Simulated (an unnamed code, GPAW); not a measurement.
**Dielectric function and optical constants of TiMn3P (model structure)**

Aim: the dielectric function of TiMn3P (model structure), and the optical constants that follow from it. The structure is a model built here, which may or may not match a known phase. It was built so: All N replaced by P and Sn replaced by Ti in the Pm-3m structure of Mn3SnN. The cell is first relaxed with the unnamed code.

Main program and level: GPAW 26.7.0; DFT, revPBE, plane-wave PAW (GPAW data sets), scalar-relativistic, RPA, optical limit.

## 1. The starting structure

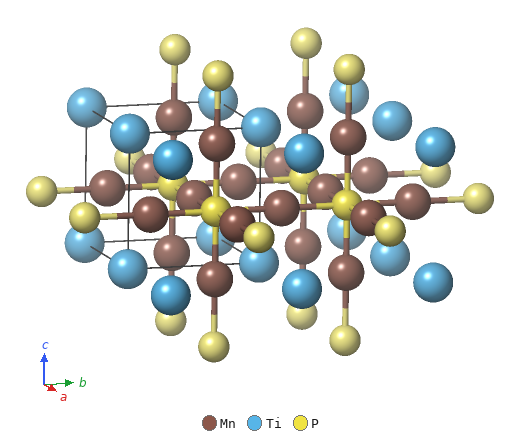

Start, viewed slightly off an axis; manganese brown, titanium blue, phosphorus yellow. 2×2×1 cells are drawn. Some periodic images of atoms are drawn too.

## 2. Relaxation

Spectra hang on bond lengths, so the cell is first brought to its minimum.

This step: DFT, revPBE, plane-wave PAW, default files, scalar-relativistic, relaxation (unnamed code).

The input, input.yaml:

```yaml
crystal:
  lattice:
    - [4.39218182, 0.0, 0.0]
    - [0.0, 4.39218182, 0.0]
    - [0.0, 0.0, 4.39218182]
  atoms:
    - { symbol: Mn, position: [0.5, 0.5, 0.0], spin: 4.0 }
    - { symbol: Mn, position: [0.5, 0.0, 0.5], spin: 4.0 }
    - { symbol: Mn, position: [0.0, 0.5, 0.5], spin: 4.0 }
    - { symbol: Ti, position: [0.0, 0.0, 0.0], spin: 1.0 }
    - { symbol: P, position: [0.5, 0.5, 0.5] }
magnetization:
  spin_polarized: true
kpoints:
  mp_grid: { grid: [5, 5, 5] }
scf:
  occupations: { method: fermi_dirac, width: 0.05 }
hamiltonian:
  xc: revpbe
output:
  forces: true
  stress: true
  write_density: true
  write_potential: true
  elf: true
  volumetric_format: npy
relax:
  f_tol: 0.02
  max_steps: 50
  cell: {}
```

On the command line:

```console
> dft run input.yaml --threads 1 --pin off --max-ram 4096MiB --backend cpu --events-out ev --progress --plain --runs-dir out
```

Numbers of over 12 decimals in the logs are rounded to 6 here.

Output:

```text
Engine: dft, aarch64-unknown-linux-gnu
Pseudopotentials: kind: paw
Pseudopotential: Mn, paw, valence charge 15, recommended cutoff 420 eV (normal), Mn.paw
Pseudopotential: Ti, paw, valence charge 12, recommended cutoff 420 eV (normal), Ti.paw
Pseudopotential: P, paw, valence charge 5, recommended cutoff 420 eV (normal), P.paw
Functional definition: revPBE
  parameter kappa = 1.245
  parameter beta = 0.066725
  exchange = pbe_x(kappa = kappa, mu = beta*pi^2/3)
  correlation = pbe_c(beta = beta)
Crystal: 5 atoms, lattice volume = 84.731 Å³
Basis set: ecut = 420 eV, 1647 PW (Γ), exchange–correlation on 60×60×60 points (8 copies of the dense FFT grid, shifted against one another)
Bands: 45, of which v1, the nominal top of the filled ones, is band 31 counted from 1 (30 counted from 0)
Symmetry: 48 space group operations
Space group: Pm-3m (ITA 221), of the structure as read, at distance tolerance 4.4e-5 Å
Magnetic group: BNS 221.92 (UNI 1594), of the structure as read, at distance tolerance 4.4e-5 Å
k-points: 10 of 125
Non-local potential: Mn, projectors of the file, l = 0: 3, l = 1: 2, l = 2: 3, l = 3: 1
Non-local potential: Ti, projectors of the file, l = 0: 3, l = 1: 2, l = 2: 3, l = 3: 1
Non-local potential: P, projectors of the file, l = 0: 2, l = 1: 2, l = 2: 2
PAW form: soft (Blöchl's): semilocal exchange-correlation on the pseudo side does not see the compensation charge
PAW frozen core: Mn, regenerated for the run's functional, and the local potential with it (the file was generated under x = pbe(κ = 0.804, μ = 0.219515), c = pbe(β = 0.066725))
PAW frozen core: Ti, regenerated for the run's functional, and the local potential with it (the file was generated under x = pbe(κ = 0.804, μ = 0.219515), c = pbe(β = 0.066725))
PAW frozen core: P, regenerated for the run's functional, and the local potential with it (the file was generated under x = pbe(κ = 0.804, μ = 0.219515), c = pbe(β = 0.066725))
PAW one-centre angular grid: Mn, 590 points (default); XC on 64 Gauss nodes
PAW one-centre angular grid: Ti, 590 points (default); XC on 64 Gauss nodes
PAW one-centre angular grid: P, 110 points (default); XC on 64 Gauss nodes
Initial density: superposition of atomic densities (chi_scale 0.1, normalization cell, long waves kept (reshape's long-wave potential 0.00 eV rms))
Starting moments: Σ|m| = 13 μB on 4 of 5 sites
Initial wavefunctions: pseudopotential atomic-orbital guess
Functional: x = revpbe(κ = 1.245, μ = 0.219515), c = pbe(β = 0.066725)
iter 1 solved again at ethr=2.27e-3 eV; its pass at ethr=3.10e-3 eV (dr2=1.41e0 eV) is discarded
SCF iter   1: F=—  HF=-14963.191769 eV  |F-HF|=—  |Δ(HF+E_count)|=         —  Δρ=3.32e-2 (↑3.32e-2 ↓2.91e-2)  dr2=1.43e0  dr2_m=5.76e-1  M=10.598 μB ∫|m|=11.045 μB  β_m=0.30  ethr=2.27e-3  ⟨swp⟩=1.1  Hψ=4493  notcnv=0
Mixer restart at iter 1: flushing history
preconditioner: auto → Kerker (q_TF=auto, 2.590 Å⁻¹)  [metal: Δε(μ)=0.041 eV  Ē_g=6.067 eV  σ=0.050 eV  W_gap=0.20  n_scr=26 (ndim 8)  ℏωp=22.1 eV  f_vac=0.000  D(μ)=7.81/eV (n_scr^D=92)]
spin=Collinear: Kerker preconditioning applied to the charge; magnetization (m = ρ↑ − ρ↓) channel mixes plain (no charge-response kernel on spin).
SCF iter   2: F=—  HF=-14964.009362 eV  |F-HF|=—  |Δ(HF+E_count)|=   8.18e-1  Δρ=2.71e-2 (↑2.66e-2 ↓2.71e-2)  dr2=9.88e-1  dr2_m=4.42e-1  M=10.191 μB ∫|m|=10.773 μB  β_m=0.51  ethr=2.27e-3  ⟨swp⟩=2.2  Hψ=1168  notcnv=0
SCF iter   3: F=—  HF=-14966.084719 eV  |F-HF|=—  |Δ(HF+E_count)|=    2.08e0  Δρ=2.00e-2 (↑2.00e-2 ↓1.58e-2)  dr2=9.63e-2  dr2_m=2.29e-1  M=8.830 μB ∫|m|=10.443 μB  β_m=0.75  ethr=1.59e-3  ⟨swp⟩=4.0  Hψ=1923  notcnv=0  defer=2
SCF iter   4: F=—  HF=-14966.833456 eV  |F-HF|=—  |Δ(HF+E_count)|=         —  Δρ=3.04e-2 (↑2.64e-2 ↓3.04e-2)  dr2=6.10e-2  dr2_m=6.05e-1  M=7.312 μB ∫|m|=11.254 μB  β_m=1.00  ethr=1.55e-4  ⟨swp⟩=3.1  Hψ=1957  notcnv=0  defer=56
Mixer restart at iter 4: flushing history
SCF iter   5: F=—  HF=-14966.734546 eV  |F-HF|=—  |Δ(HF+E_count)|=   9.89e-2  Δρ=1.19e-2 (↑1.19e-2 ↓1.11e-2)  dr2=3.29e-1  dr2_m=4.08e-2  M=6.938 μB ∫|m|=11.385 μB  β_m=0.75  ethr=8.06e-5  ⟨swp⟩=3.0  Hψ=1886  notcnv=0  defer=56
SCF iter   6: F=—  HF=-14966.758982 eV  |F-HF|=—  |Δ(HF+E_count)|=   2.44e-2  Δρ=1.16e-2 (↑1.16e-2 ↓2.93e-3)  dr2=8.99e-2  dr2_m=2.24e-2  M=7.156 μB ∫|m|=11.559 μB  β_m=0.62  ethr=8.06e-5  ⟨swp⟩=3.2  Hψ=1984  notcnv=0  defer=76
SCF iter   7: F=—  HF=-14966.731995 eV  |F-HF|=—  |Δ(HF+E_count)|=   2.70e-2  Δρ=1.94e-3 (↑1.94e-3 ↓1.66e-3)  dr2=1.49e-2  dr2_m=5.57e-4  M=7.032 μB ∫|m|=11.455 μB  β_m=0.65  ethr=8.06e-5  ⟨swp⟩=2.7  Hψ=1775  notcnv=0  defer=76
SCF iter   8: F=—  HF=-14966.729310 eV  |F-HF|=—  |Δ(HF+E_count)|=   2.69e-3  Δρ=1.04e-3 (↑6.96e-4 ↓1.04e-3)  dr2=1.19e-3  dr2_m=2.05e-4  M=7.055 μB ∫|m|=11.457 μB  β_m=0.82  ethr=2.40e-5  ⟨swp⟩=2.0  Hψ=1283  notcnv=0  defer=76
SCF iter   9: F=—  HF=-14966.730952 eV  |F-HF|=—  |Δ(HF+E_count)|=   1.64e-3  Δρ=6.80e-4 (↑1.96e-4 ↓6.80e-4)  dr2=4.74e-4  dr2_m=8.14e-5  M=7.050 μB ∫|m|=11.440 μB  β_m=0.91  ethr=1.92e-6  ⟨swp⟩=2.0  Hψ=1429  notcnv=0  defer=76
SCF iter  10: F=—  HF=-14966.731172 eV  |F-HF|=—  |Δ(HF+E_count)|=   2.21e-4  Δρ=2.92e-4 (↑1.86e-4 ↓2.92e-4)  dr2=1.76e-4  dr2_m=1.60e-5  M=7.041 μB ∫|m|=11.441 μB  β_m=0.96  ethr=7.64e-7  ⟨swp⟩=2.0  Hψ=1580  notcnv=0  defer=76
SCF iter  11: F=—  HF=-14966.731169 eV  |F-HF|=—  |Δ(HF+E_count)|=   3.69e-6  Δρ=8.78e-5 (↑5.38e-5 ↓8.78e-5)  dr2=1.57e-5  dr2_m=1.54e-6  M=7.043 μB ∫|m|=11.441 μB  β_m=0.98  ethr=2.83e-7  ⟨swp⟩=1.6  Hψ=954  notcnv=0  defer=76
SCF iter  12: F=—  HF=-14966.731178 eV  |F-HF|=—  |Δ(HF+E_count)|=   9.26e-6  Δρ=2.58e-5 (↑1.07e-5 ↓2.58e-5)  dr2=1.10e-6  dr2_m=1.36e-7  M=7.043 μB ∫|m|=11.441 μB  β_m=0.99  ethr=2.53e-8  ⟨swp⟩=2.0  Hψ=1111  notcnv=0  defer=76
SCF iter  13: F=—  HF=-14966.731178 eV  |F-HF|=—  |Δ(HF+E_count)|=   5.28e-8  Δρ=2.94e-6 (↑2.94e-6 ↓1.90e-6)  dr2=8.72e-9  dr2_m=2.88e-9  M=7.043 μB ∫|m|=11.440 μB  β_m=0.99  ethr=1.78e-9  ⟨swp⟩=2.0  Hψ=1211  notcnv=0  defer=76
SCF iter  14: F=-14966.731178 eV  HF=-14966.731178 eV  |F-HF|=7.49e-9  |Δ(HF+E_count)|=  8.00e-11  Δρ=1.70e-6 (↑1.70e-6 ↓1.26e-6)  dr2=8.04e-9  dr2_m=1.63e-10  M=7.043 μB ∫|m|=11.440 μB  ethr=1.41e-11  ⟨swp⟩=5.4  Hψ=4925  notcnv=0
SCF 1 converged in 14 iterations: F = -14966.731178 eV  dr2 = 8.04e-9
  greatest PAW one-centre occupation: 1.001 electrons in one spin orbital (limit 2), on the Mn atom at site 1 (counted from 0), in its partial waves of l = 1
[...]
SCF 3 converged in 10 iterations: F = -14966.791681 eV  dr2 = 4.39e-9
relax step   3: F+E_penalty+E_count = -14966.79168090 eV  Δ(F+E_penalty+E_count) = -1.468e-2 eV  max|allowed force component| = 1.578e-29 eV/Å  Δτ_max = 0.0000 Å  P = +1.163 GPa  Ω = 79.185 Å³  energy of the carried Pulay correction = +1.763e-3 eV  (10 SCF iters, dr2 threshold 5.00e-7 eV, accepted)
[...]
relax step   4: F+E_penalty+E_count = -14966.79485190 eV  Δ(F+E_penalty+E_count) = -3.171e-3 eV  max|allowed force component| = 3.668e-29 eV/Å  Δτ_max = 0.0000 Å  P = -0.088 GPa  Ω = 80.242 Å³  energy of the carried Pulay correction = +1.418e-3 eV  (9 SCF iters, dr2 threshold 5.00e-7 eV, accepted)
[...]
relax step   5: F+E_penalty+E_count = -14966.79489849 eV  Δ(F+E_penalty+E_count) = -4.659e-5 eV  max|allowed force component| = 1.403e-28 eV/Å  Δτ_max = 0.0000 Å  P = +0.000 GPa  Ω = 80.165 Å³  energy of the carried Pulay correction = +1.443e-3 eV  (8 SCF iters, dr2 threshold 1.96e-8 eV, accepted)
Initial wavefunctions: pseudopotential atomic-orbital guess (no wavefunctions were taken with the density)
iter 1 solved again at ethr=1.35e-7 eV; its pass at ethr=3.10e-3 eV (dr2=8.38e-5 eV) is discarded
SCF iter   1: F=—  HF=-14966.793381 eV  |F-HF|=—  |Δ(HF+E_count)|=         —  Δρ=7.69e-5 (↑7.69e-5 ↓7.52e-5)  dr2=1.00e-5  dr2_m=8.89e-7  M=6.663 μB ∫|m|=10.717 μB  β_m=0.65  ethr=1.35e-7  ⟨swp⟩=4.0  Hψ=6329  notcnv=0
SCF iter   2: F=—  HF=-14966.793382 eV  |F-HF|=—  |Δ(HF+E_count)|=   6.43e-7  Δρ=5.98e-5 (↑5.98e-5 ↓3.38e-5)  dr2=4.60e-6  dr2_m=3.41e-7  M=6.664 μB ∫|m|=10.718 μB  β_m=0.42  ethr=1.61e-8  ⟨swp⟩=2.0  Hψ=1188  notcnv=0
SCF iter   3: F=—  HF=-14966.793384 eV  |F-HF|=—  |Δ(HF+E_count)|=   2.72e-6  Δρ=2.62e-5 (↑2.62e-5 ↓1.99e-5)  dr2=3.92e-7  dr2_m=1.59e-7  M=6.663 μB ∫|m|=10.717 μB  β_m=0.45  ethr=7.42e-9  ⟨swp⟩=2.0  Hψ=1440  notcnv=0
SCF iter   4: F=—  HF=-14966.793386 eV  |F-HF|=—  |Δ(HF+E_count)|=   1.53e-6  Δρ=1.14e-5 (↑8.41e-6 ↓1.14e-5)  dr2=6.10e-8  dr2_m=4.29e-8  M=6.663 μB ∫|m|=10.717 μB  β_m=0.72  ethr=6.32e-10  ⟨swp⟩=1.9  Hψ=1061  notcnv=0
SCF iter   5: F=—  HF=-14966.793387 eV  |F-HF|=—  |Δ(HF+E_count)|=   1.60e-6  Δρ=8.57e-6 (↑6.33e-6 ↓8.57e-6)  dr2=1.09e-7  dr2_m=2.81e-8  M=6.663 μB ∫|m|=10.717 μB  β_m=0.72  ethr=9.84e-11  ⟨swp⟩=2.5  Hψ=1568  notcnv=0
SCF iter   6: F=—  HF=-14966.793388 eV  |F-HF|=—  |Δ(HF+E_count)|=   5.70e-7  Δρ=4.42e-6 (↑4.42e-6 ↓1.89e-6)  dr2=4.87e-9  dr2_m=6.63e-9  M=6.663 μB ∫|m|=10.717 μB  β_m=0.81  ethr=9.84e-11  ⟨swp⟩=2.9  Hψ=1610  notcnv=0
SCF iter   7: F=—  HF=-14966.793388 eV  |F-HF|=—  |Δ(HF+E_count)|=   3.34e-9  Δρ=1.67e-6 (↑1.67e-6 ↓7.40e-7)  dr2=3.04e-9  dr2_m=4.67e-10  M=6.663 μB ∫|m|=10.717 μB  β_m=0.91  ethr=7.85e-12  ⟨swp⟩=2.9  Hψ=1520  notcnv=0
SCF iter   8: F=—  HF=-14966.793388 eV  |F-HF|=—  |Δ(HF+E_count)|=   5.32e-9  Δρ=2.94e-7 (↑2.94e-7 ↓1.69e-7)  dr2=1.41e-10  dr2_m=2.06e-11  M=6.663 μB ∫|m|=10.717 μB  β_m=0.80  ethr=4.91e-12  ⟨swp⟩=2.5  Hψ=1583  notcnv=0
SCF iter   9: F=—  HF=-14966.793388 eV  |F-HF|=—  |Δ(HF+E_count)|=  8.91e-11  Δρ=1.25e-7 (↑1.18e-7 ↓1.25e-7)  dr2=1.56e-11  dr2_m=7.30e-12  M=6.663 μB ∫|m|=10.717 μB  β_m=0.83  ethr=1.00e-12  ⟨swp⟩=2.0  Hψ=1086  notcnv=0
SCF iter  10: F=-14966.793388 eV  HF=-14966.793388 eV  |F-HF|=1.09e-11  |Δ(HF+E_count)|=  3.64e-11  Δρ=5.60e-8 (↑4.00e-8 ↓5.60e-8)  dr2=6.57e-12  dr2_m=4.11e-13  M=6.663 μB ∫|m|=10.717 μB  ethr=1.00e-12  ⟨swp⟩=6.5  Hψ=4281  notcnv=0
the starting moments were not kept: 1 of 4 ended reversed and 3 kept their direction, counting a site from 0.1 μB. The largest reversed, site 3 (counted from 0, in the order of the report's site_moments_mub), started with +1.0 μB and closes at -1.4e0 μB in its sphere.
SCF 6 converged in 10 iterations: F = -14966.793388 eV  dr2 = 6.57e-12
  greatest PAW one-centre occupation: 1.001 electrons in one spin orbital (limit 2), on the Mn atom at site 0 (counted from 0), in its partial waves of l = 1
relax step   6: F+E_penalty+E_count = -14966.79338799 eV  Δ(F+E_penalty+E_count) = +1.511e-3 eV  max|allowed force component| = 1.323e-28 eV/Å  Δτ_max = 0.0000 Å  P = +0.007 GPa  Ω = 80.165 Å³  stress off target by 7.33e-3 GPa  SCF on the basis re-selected at this cell (its energy is not comparable with the rows above)  (10 SCF iters)
basis re-selected at this cell: Δ(F+E_penalty+E_count) = +1.511e-3 eV, ΔP = +0.007 GPa vs the last step (what re-selecting the basis moved, of the pressure what is left beyond the Pulay correction that the steps carried, after the strain that the cell walked since its last selection, with what the two solves' SCF thresholds leave and, on support functions, any second-order correction that the steps lacked; it is no m [...]
SCF converged after 10 iterations
Magnetization: 6.6629 μB (34.3315 up, 27.6685 down)
Absolute magnetization: 10.7168 μB (∫|ρ↑−ρ↓|, with the PAW one-centre terms)
Spin contamination: 1.3526 ħ² per cell (⟨S²⟩ above its minimum at these occupations)
Per-site moments (μB) at R_I (Å): [(2.625222, 0.889315), (2.625222, 0.889315), (2.625222, 0.889315), (-1.447287, 1.257682), (-0.093567, 0.889315)]
Free energy (F): -14966.793388 eV
Harris-Foulkes:  -14966.793388 eV  (|F-HF|=1.09e-11)
Internal energy: -14966.770082 eV  (E = F + TS)
E sigma→0 (E₀):  -14966.781735 eV
Entropy (-TS):   -0.023306 eV (-4.661 meV/atom)
Fermi energy:    12.619790 eV
--- Per-component energies (eV) ---
  E_band       = -958.448158
  E_kinetic    = 1258.428705
  E_local      = -7440.965913  (includes V_loc(G=0)·N_el)
  E_nonlocal   = 774.604301
  E_hartree    = 3076.090752
  E_xc         = -499.405699
  E_vxc        = -617.342206  (∫ρ·V_xc dr)
  E_paw        = -5540.365188  (= ΣΔE_a)
  E_vpaw       = -1085.354878  (= ΣTr[D̂ρ^β])
  E_aug_tail   = 0.000113  (compensation charges beyond the density's cutoff)
  E_ewald      = -6594.989332
  E_core_change = -0.167821  (= ΣΔE_core)
  E_smearing   = -0.023306  (= −TS)
  E_closure    = 0.000000  (closes the sum)
  Σ components = -14966.793388   (vs F -14966.793388, Δ=0.00e0)
--- Forces (eV/Å), atoms counted from 1 ---
  atom   1  Mn     0.00000000     0.00000000     0.00000000
  atom   2  Mn    -0.00000000     0.00000000     0.00000000
  atom   3  Mn     0.00000000    -0.00000000     0.00000000
  atom   4  Ti     0.00000000     0.00000000    -0.00000000
  atom   5  P     -0.00000000     0.00000000     0.00000000
  max |Σ_I F_I| component: 1.71e-28 eV/Å
--- Stress (GPa, compression-positive) ---
        0.007330       0.000000      -0.000000
        0.000000       0.007330      -0.000000
       -0.000000      -0.000000       0.007330
  P = ⅓ Tr σ = 0.0073 GPa (0.073 kbar)
--- Band table (eV; the first three rows and the last of 20) ---
  k-point 0 ↑: bands = [... 27 lower, 10.6381, 10.9583, 10.9583, 10.9583, 11.7248, 11.7776, 11.7776, 11.7776, ... 10 higher]
  k-point 1 ↑: bands = [... 27 lower, 10.8790, 11.0284, 11.0284, 11.0879, 11.6123, 11.7779, 12.0195, 12.0195, ... 10 higher]
  k-point 2 ↑: bands = [... 27 lower, 10.7337, 10.9026, 11.1302, 11.1302, 11.3331, 11.7782, 12.4562, 12.4562, ... 10 higher]
  k-point 9 ↓: bands = [... 27 lower, 12.8445, 12.8445, 13.1816, 13.1816, 13.3386, 14.1181, 14.1757, 14.1757, ... 10 higher]
--- Relaxed structure (5 steps of the walk, 5 accepted, 1 SCFs on fresh bases) ---
  F+E_penalty+E_count = -14966.79338799 eV   max|allowed force component| = 1.323e-28 eV/Å   (the final SCF, on the basis selected at the relaxed cell)
  cell:  # Å, volume = 80.1651 Å³
    - [4.311831, 0, 0]
    - [0, 4.311831, 0]
    - [0, 0, 4.311831]
  atoms:
    - { symbol: Mn, position: [0.500000, 0.500000, 0] }
    - { symbol: Mn, position: [0.500000, 0, 0.500000] }
    - { symbol: Mn, position: [0, 0.500000, 0.500000] }
    - { symbol: Ti, position: [0, 0, 0] }
    - { symbol: P, position: [0.500000, 0.500000, 0.500000] }
```

Wall time 40 s (1 thread of Arm Neoverse V2, shared host); peak memory 0.41 GiB.

The steps of the relaxation:

| step | energy less that of the first step (eV) | largest force component (eV/Å) | pressure (GPa) | volume (Å³) |
| --- | --- | --- | --- | --- |
| 1 | 0.0000 | 0.0000 | -3.84 | 84.73 |
| 2 | -0.0458 | 0.0000 | -2.31 | 82.43 |
| 3 | -0.0605 | 0.0000 | 1.16 | 79.19 |
| 4 | -0.0637 | 0.0000 | -0.09 | 80.24 |
| 5 | -0.0637 | 0.0000 | 0.00 | 80.17 |
| 6* | -0.0622 | 0.0000 | 0.01 | 80.17 |

Relaxation steps marked * repeat the geometry before them on a plane-wave basis chosen anew for their cell, so energy and pressure can jump there.

The run keeps the 48 symmetry operations that it works with, so distortions that break them were not tested.

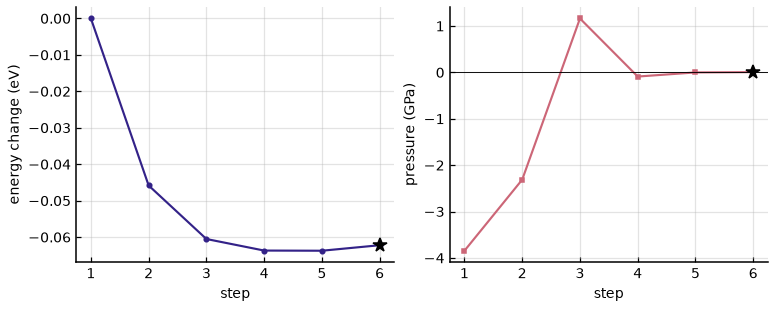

Energy and pressure along the relaxation. Stars mark steps on a basis chosen anew.

| conventional cell, symmetrised | before | after | change |
| --- | --- | --- | --- |
| a (Å) | 4.392 | 4.312 | -1.8 % |
| b (Å) | 4.392 | 4.312 | -1.8 % |
| c (Å) | 4.392 | 4.312 | -1.8 % |
| volume (Å³/atom) | 16.95 | 16.03 | -5.4 % |

Final coordinates:

```xyz
5
Lattice="4.3118 0.0000 0.0000 0.0000 4.3118 0.0000 0.0000 0.0000 4.3118" Properties=species:S:1:pos:R:3 pbc="T T T"
Mn    2.1559    2.1559    0.0000
Mn    2.1559    0.0000    2.1559
Mn    0.0000    2.1559    2.1559
Ti    0.0000    0.0000    0.0000
P     2.1559    2.1559    2.1559
```

The relaxation ends with a pressure of 0.01 GPa.

[end of part 1 of 3]

[Machine, clock and banner lines and Python warnings are left out of the logs.]

[Logs are printed without paths, hosts, clocks, repeated set-up lines and the standing remarks that a program may print on its own settings, such as how far it seeks lower states.]

[Hosts, paths, dates, database ids (printed as entryN), source tags and the programs' standing remarks are cut or masked in the printed files.]
